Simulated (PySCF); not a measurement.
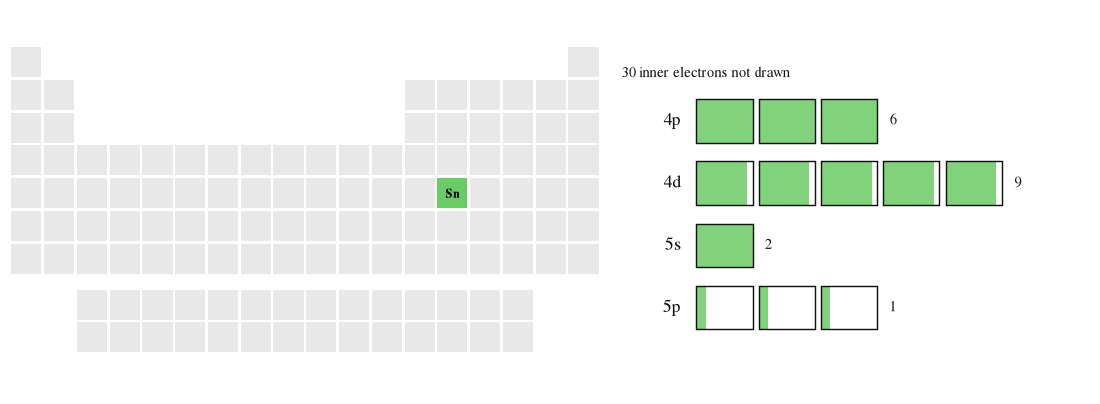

*Left, the place of tin in the periodic table; right, the outer shells of the nominal configuration: a box for each of the 2l + 1 orbitals, shaded by the share of the shell that is filled, with the electron count at the right.*

Atomic calculation for Sn²⁺

- system: Sn²⁺, configuration 1s2 2s2 2p6 3s2 3p6 3d10 4s2 4p6 4d9 5s2 5p1, multiplicity 3.
- method: unrestricted LDA, ANO-RCC-VTZP, spin-free X2C-1e, Gaussian nucleus (PySCF)

### Results in brief

- outcome: converged
- total energy: −6168.4774 hartree
- ⟨S²⟩: 2.001
- ⟨L²⟩: 8.00
- SCF iterations: 8
- hardware: 1 CPU thread, shared host
- CPU time: 1.2 s (integrals apart)

### Notes

The driver held the occupations shell by shell, and empty d levels lie below the filled 5s. The script shown fixes the counts by irreducible representation only, so by itself it can fall to another configuration. This is not the ground configuration of the species. ⟨L²⟩ departs from that of the intended term, so the determinant mixes terms.

### Input
```python
from pyscf import gto, scf, dft, mp, cc
import basis_set_exchange as bse
mol = gto.M(atom="Sn 0 0 0", charge=2, spin=2, symmetry="D2h",
            basis=gto.basis.parse(bse.get_basis("ANO-RCC-VTZP", elements=["Sn"], fmt="nwchem")),
            nucmod="G")
mf = dft.UKS(mol, xc="LDA,VWN").sfx2c1e()
mf.irrep_nelec = {'Ag': (9, 8), 'B1g': (2, 2), 'B2g': (2, 2), 'B3g': (2, 2), 'B1u': (4, 3), 'B2u': (3, 3), 'B3u': (3, 3)}
mf.kernel()
```

The script is an equivalent of what the driver set up; the driver started from orbitals of its own, so the log can be shorter than this script's would be, and it computed the properties (radii, ⟨L²⟩, response) afterwards. It held the occupations shell by shell, which the script's counts by irreducible representation don't always enforce.

### The program's output (extracts)
```
damping factor = 0
level_shift factor = 0
DIIS = <class 'pyscf.scf.diis.CDIIS'>
diis_start_cycle = 1
diis_space = 10
diis_damp = 0
SCF conv_tol = 1e-09
SCF conv_tol_grad = None
number electrons alpha = 25  beta = 23
XC functionals = LDA,VWN
    P. A. M. Dirac.,  Math. Proc. Cambridge Philos. Soc. 26, 376 (1930)
    F. Bloch.,  Z. Phys. 57, 545 (1929)
    S. H. Vosko, L. Wilk, and M. Nusair.,  Can. J. Phys. 58, 1200 (1980)
cycle= 1 E= -6168.47718979482  delta_E= -0.0157  |g|= 0.0441  |ddm|= 0.116
cycle= 2 E= -6168.4773434483  delta_E= -0.000154  |g|= 0.00908  |ddm|= 0.0125
cycle= 3 E= -6168.47735154084  delta_E= -8.09e-06  |g|= 0.00238  |ddm|= 0.0024
cycle= 4 E= -6168.47735243572  delta_E= -8.95e-07  |g|= 0.000368  |ddm|= 0.000728
cycle= 5 E= -6168.47735245766  delta_E= -2.19e-08  |g|= 9.83e-06  |ddm|= 0.00011
cycle= 6 E= -6168.47735245659  delta_E= 1.07e-09  |g|= 4.11e-05  |ddm|= 0.000223
cycle= 7 E= -6168.47735245768  delta_E= -1.09e-09  |g|= 3.18e-06  |ddm|= 0.000226
cycle= 8 E= -6168.47735245768  delta_E= -9.09e-13  |g|= 9.01e-09  |ddm|= 1.81e-05
converged SCF energy = -6168.47735245768  <S^2> = 2.0009004  2S+1 = 3.0006002
```

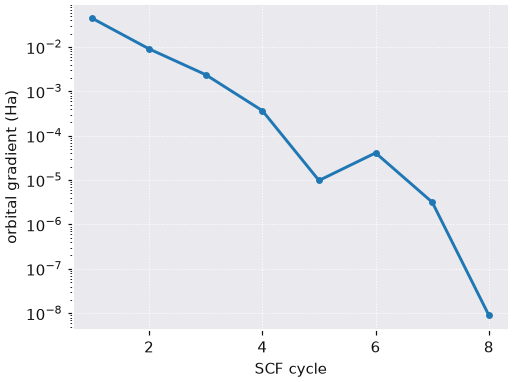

*Convergence: orbital gradient against the SCF cycle.*

The residual comes down, with one marked jump up, by a factor of about 4, at step 6. It goes from 0.044 to 9.0×10⁻⁹ in 8 steps.

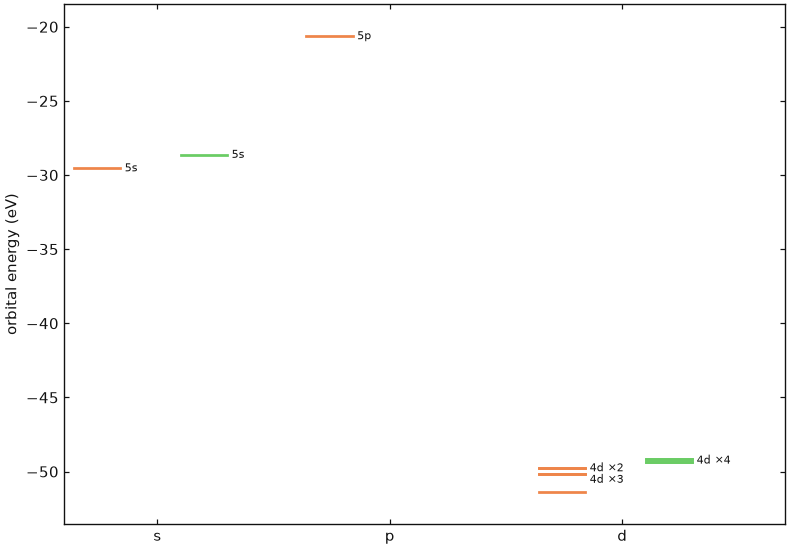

*Orbital energies of the mean field, from the top down to −51.4 eV, by angular momentum, α spin at the left of each column and β at the right; ×n counts the orbitals under one label. Empty levels that the record names by l alone aren't drawn.*

The highest filled orbital is 5p α at −20.6 eV, the lowest empty one d β at −49.2 eV.
